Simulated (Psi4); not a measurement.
Calculation of the molecule and its ions of AlNH$_{6}$

AlNH$_{6}$, SMILES [NH3+][AlH3-], computed with EP2/6-31G*, RHF (Psi4 1.11).

The run did not end well. The geometry comes from this level: PBE0-D4/def2-TZVP.

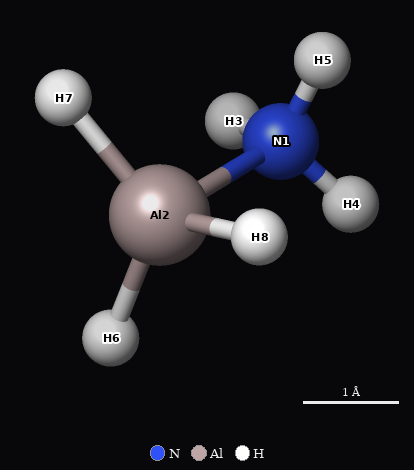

**Figure 1.** The structure (ball-and-stick view, seen at a tilt; atoms are numbered from 1 in the order of the input). Sticks mark near contacts. Bond lengths as drawn: Al–H 1.60 Å, Al–N 2.06 Å and H–N 1.01 Å.

Input (calc.py)
```python
import psi4

psi4.set_memory(1600000000)
psi4.set_num_threads(1)
psi4.core.set_output_file('psi4.out', False)

mol = psi4.geometry("""
0 1
N     -0.285300    -0.098100    -0.947700
Al     0.332200     0.091100     1.009300
H      0.208600     0.552800    -1.549700
H     -1.278900     0.088700    -1.035500
H     -0.112600    -1.036000    -1.294800
H     -0.061100     1.625500     1.256600
H      1.886900    -0.253000     0.823700
H     -0.597500    -1.028100     1.682600
""")

options = {'basis': '6-31G*', 'scf_type': 'pk', 'ep2_num_ip': 3, 'ep2_num_ea': 0}
psi4.set_options(options)

result, w = psi4.energy('ep2', return_wfn=True)
print('E =', round(result, 9))
for k, v in sorted(psi4.core.scalar_variables().items()):
    print(f'{k:45s} {v:18.10f}')
```

Launched with:
```bash
python calc.py
```

What the program printed
```
=> Loading Basis Set <=

    Name: 6-31G*
    Role: ORBITAL
    Keyword: BASIS

         ---------------------------------------------------------
                                   SCF
                              RHF Reference
                        1 Threads,   1525 MiB Core
         ---------------------------------------------------------

  ==> Geometry <==

    Molecular point group: c1
    Full point group: C1

    Geometry (in Angstrom), charge = 0, multiplicity = 1:

       Center              X                  Y                   Z               Mass
    ------------   -----------------  -----------------  -----------------  -----------------
         N           -0.391908095752    -0.120081505742    -1.242049932048    14.003074004430
         AL           0.225591904248     0.069118494258     0.714950067952    26.981538530000
         H            0.101991904248     0.530818494258    -1.844049932048     1.007825032230
         H           -1.385508095752     0.066718494258    -1.329849932048     1.007825032230
         H           -0.219208095752    -1.057981505742    -1.589149932048     1.007825032230
         H           -0.167708095752     1.603518494258     0.962250067952     1.007825032230
         H            1.780291904248    -0.274981505742     0.529350067952     1.007825032230
         H           -0.704108095752    -1.050081505742     1.388250067952     1.007825032230

  Running in c1 symmetry.

  Rotational constants: A =      1.63936  B =      0.30140  C =      0.30140 [cm^-1]
  Rotational constants: A =  49146.66527  B =   9035.76108  C =   9035.74848 [MHz]
  Nuclear repulsion =   62.106506519526519

  Charge       = 0
  Multiplicity = 1
  Electrons    = 26
  Nalpha       = 13
  Nbeta        = 13

  ==> Algorithm <==

  SCF Algorithm Type is PK.
  DIIS enabled.
  MOM disabled.
  Fractional occupation disabled.
  Guess Type is SAD.
  Energy threshold   = 1.00e-08
  Density threshold  = 1.00e-08
  Integral threshold = 1.00e-12

  ==> Primary Basis <==

  Basis Set: 6-31G*
    Blend: 6-31G*
    Number of shells: 26
    Number of basis functions: 46
    Number of Cartesian functions: 46
    Spherical Harmonics?: false
    Max angular momentum: 2

  ==> Integral Setup <==

  Using in-core PK algorithm.
   Calculation information:
      Number of atoms:                   8
      Number of AO shells:              26
      Number of primitives:             66
      Number of atomic orbitals:        46
      Number of basis functions:        46

      Integral cutoff                 1.00e-12
      Number of threads:                 1

  Performing in-core PK
  Using 1169642 doubles for integral storage.
  We computed 61247 shell quartets total.
  Whereas there are 61776 unique shell quartets.

  ==> DiskJK: Disk-Based J/K Matrices <==

    J tasked:                  Yes
    K tasked:                  Yes
    wK tasked:                  No
    Memory [MiB]:             1144
    Schwarz Cutoff:          1E-12

  Minimum eigenvalue in the overlap matrix is 1.0445207670E-02.
  Reciprocal condition number of the overlap matrix is 1.7046876204E-03.
    Using symmetric orthogonalization.

  ==> Pre-Iterations <==

  SCF Guess: Superposition of Atomic Densities via on-the-fly atomic UHF (no occupation information).

   -------------------------
    Irrep   Nso     Nmo
   -------------------------
     A         46      46
   -------------------------
    Total      46      46
   -------------------------

  ==> Iterations <==

                        Total Energy        Delta E     RMS |[F,P]|

   @RHF iter SAD:  -299.03072215734733   -2.99031e+02   0.00000e+00
   @RHF iter   1:  -299.78921369191761   -7.58492e-01   6.79288e-03 DIIS/ADIIS
   @RHF iter   2:  -299.83917450666712   -4.99608e-02   2.87861e-03 DIIS/ADIIS
   @RHF iter   3:  -299.84667357265528   -7.49907e-03   6.52598e-04 DIIS/ADIIS
   @RHF iter   4:  -299.84738771938100   -7.14147e-04   1.29289e-04 DIIS/ADIIS
   @RHF iter   5:  -299.84741604606023   -2.83267e-05   2.75214e-05 DIIS
   @RHF iter   6:  -299.84741828458084   -2.23852e-06   3.95521e-06 DIIS
   @RHF iter   7:  -299.84741833481314   -5.02323e-08   5.85866e-07 DIIS
   @RHF iter   8:  -299.84741833579693   -9.83789e-10   7.08013e-08 DIIS
   @RHF iter   9:  -299.84741833581018   -1.32445e-11   1.33146e-08 DIIS
   @RHF iter  10:  -299.84741833581069   -5.11591e-13   2.68653e-09 DIIS
  Energy and wave function converged.

  ==> Post-Iterations <==

    Orbital Energies [Eh]
    ---------------------

    Doubly Occupied:

       1A    -58.413343     2A    -15.645303     3A     -4.836622
       4A     -3.151972     5A     -3.149888     6A     -3.149888
       7A     -1.243257     8A     -0.726569     9A     -0.726531
      10A     -0.614838    11A     -0.474379    12A     -0.384627
      13A     -0.384609

    Virtual:

      14A      0.106583    15A      0.176271    16A      0.176277
      17A      0.188865    18A      0.268153    19A      0.268174
      20A      0.286486    21A      0.360847    22A      0.392265
      23A      0.392280    24A      0.433871    25A      0.646752
      26A      0.646761    27A      0.819471    28A      0.821215
      29A      0.821220    30A      0.988535    31A      0.988570
      32A      1.007730    33A      1.132145    34A      1.132191
      35A      1.189012    36A      1.370221    37A      1.415301
      38A      1.415326    39A      1.601406    40A      1.903064
      41A      1.903080    42A      2.314061    43A      2.507390
      44A      2.663897    45A      2.663969    46A      4.097854

    Final Occupation by Irrep:
              A
    DOCC [    13 ]
    NA   [    13 ]
    NB   [    13 ]

  @RHF Final Energy:  -299.84741833581069

   => Energetics <=

    Nuclear Repulsion Energy =             62.1065065195265191
    One-Electron Energy =                -538.1041979606627592
    Two-Electron Energy =                 176.1502731053255673
    Total Energy =                       -299.8474183358106302

Computation Completed

Properties will be evaluated at   0.000000,   0.000000,   0.000000 [a0]

Properties computed using the SCF density matrix

 Multipole Moments:

 ------------------------------------------------------------------------------------
     Multipole            Electronic (a.u.)      Nuclear  (a.u.)        Total (a.u.)
 ------------------------------------------------------------------------------------

 L = 1.  Multiply by 2.5417464519 to convert [e a0] to [Debye]
 Dipole X            :          0.0862325           -0.7651699           -0.6789374
 Dipole Y            :          0.0262244           -0.2343622           -0.2081378
 Dipole Z            :          0.2723010           -2.4248932           -2.1525923
 Magnitude           :                                                    2.2667004

 ------------------------------------------------------------------------------------

	total time  =          1 seconds =       0.02 minutes
   => Loading Basis Set <=

    Name: (6-31G* AUX)
    Role: RIFIT
    Keyword: DF_BASIS_EP2

         ---------------------------------------------------------
                  Second-Order Electron Propagator Theory

         ---------------------------------------------------------
```

Standard output
```
Traceback (most recent call last):
  [frames left out]
RuntimeError:
Fatal Error: Molecule::point_group: Molecular point group has not been set.
```

What the run reported

- outcome: ended with an error
- hardware: 1 thread of Intel Xeon @ 2.90GHz (Ice Lake), 192 GiB of memory available, shared host
- wall time: 2.3 s
- peak memory: 0.19 GiB

Diagnosis

The run ended with an error: “Fatal Error: Molecule::point_group: Molecular point group has not been set.”
